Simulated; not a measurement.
# ClGaHO···HF (doublet): what the fields show

Input file:

```
crystal:
  periodic: [false, false, false]
  atoms:
    - { symbol: Ga, position_ang: [0.059878, 0.218777, -0.209488] }
    - { symbol: H, position_ang: [-0.177845, 0.46, 2.539137] }
    - { symbol: O, position_ang: [1.314082, -0.6407, -1.238285] }
    - { symbol: H, position_ang: [2.209386, -0.617303, -0.839211] }
    - { symbol: Cl, position_ang: [-1.99985, 0.076614, -1.03841] }
    - { symbol: F, position_ang: [0.054649, -0.449287, 2.581357] }
magnetization:
  spin_polarized: true
  initial_magnetization: 1
basis:
  gaussian: { orbitals: def2-SVP }
hamiltonian:
  xc: blyp
  dispersion: d4
relax:
  f_tol: 0.03
  max_steps: 50
output:
  orbitals: {}
```

Launched as:

```sh
dft run input.yaml --threads 2 --pin off --max-ram 3072MiB --backend cpu --events-out ev --progress --plain --runs-dir out
```

The fields are those of the run's last geometry, not of the input's.

The calculation used an electronic-structure code, UKS BLYP-D4/def2-SVP.

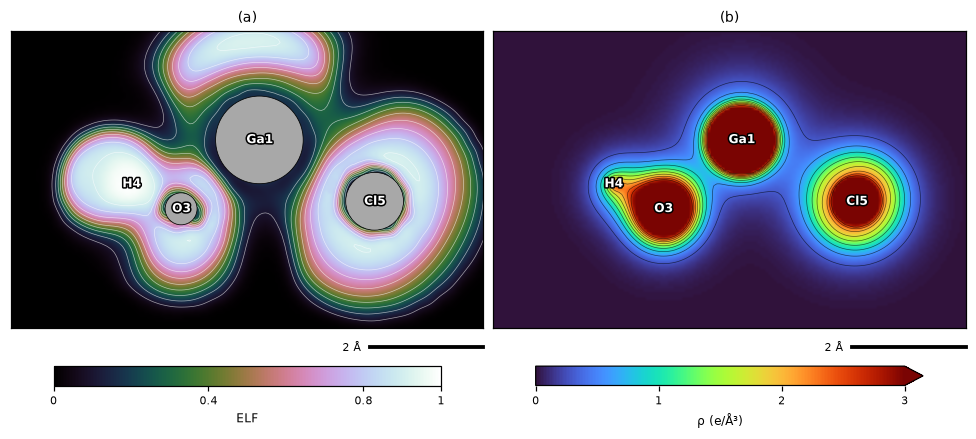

Figure 1. (a) electron localisation function; (b) electron density on the plane of atoms O3, Ga1 and Cl5. Grey discs cover the atomic cores in the ELF map.

**Interpret the plot.**

The section cuts through Ga, O, H and Cl sites. Ga–O (1.84 Å): ρ at the midpoint is about 0.77 e/Å³; the ELF peaks at about 0.85 in the valence shell of O, 0.6 Å from its nucleus, and is about 0.25 at the midpoint. Ga–Cl (2.30 Å): ρ is about 0.51 e/Å³ halfway; the ELF peaks at about 0.85 in the valence shell of Cl, 0.9 Å from its nucleus, and is about 0.50 at the midpoint. O–H (0.98 Å): ρ is about 3.5 e/Å³ halfway; the ELF climbs to about 1 towards the hydrogen, as it does in any bond to H: an ordinary covalent bond to hydrogen. The ELF also peaks beside Cl5 and O3, away from the bonds: non-bonding electrons, paired or unpaired.

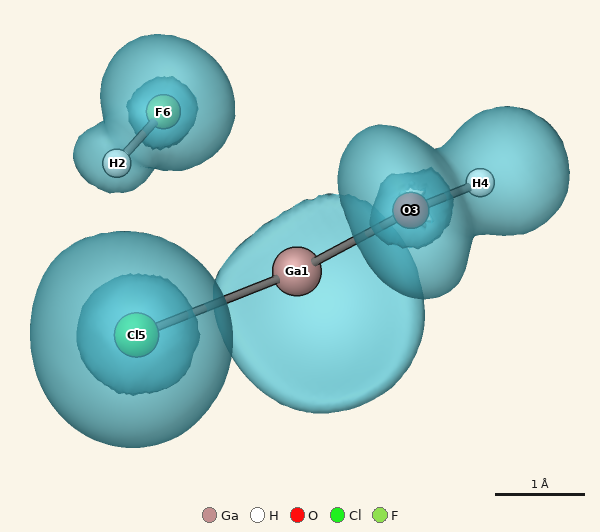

Figure 2. Isosurface of the ELF at 0.75 (cyan), seen at a tilt. Core shells and regions of very low density are left out.

**Where are the electrons localised?**

At this value the surface marks out one lobe on Ga, pointing away from the bonds (non-bonding electrons), one region wrapped around Cl (its valence shell), one joined region spread over several atoms (F, H), in which their bonds and any lone pairs are merged and one joined region spread over several atoms (H, O), in which their bonds and any lone pairs are merged.


Ga1···F6 (2.36 Å): the ELF dips to about 0.10 between them.

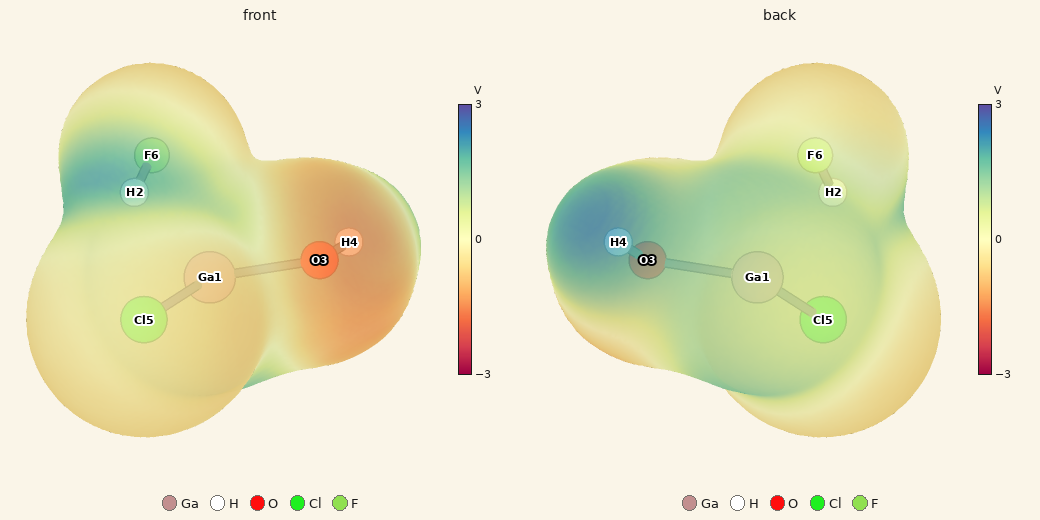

Figure 3. The electrostatic potential painted on the density surface at 0.002 e/bohr³, seen from the front and from behind; red is negative and blue positive.

**Describe the electrostatic potential map.**

The most negative region (about −1.4 V) lies over O3, the most positive (about +2.3 V) over H4. O3 is a likely acceptor of a hydrogen bond.

Time and hardware: the BLYP-D4/def2-SVP relaxation behind this (6 atoms in its input) took 19 s of wall time on 2 threads of AMD EPYC 9R45 (Zen 5), with a peak memory of 0.19 GiB. The host was shared with other jobs. The program was a development build.
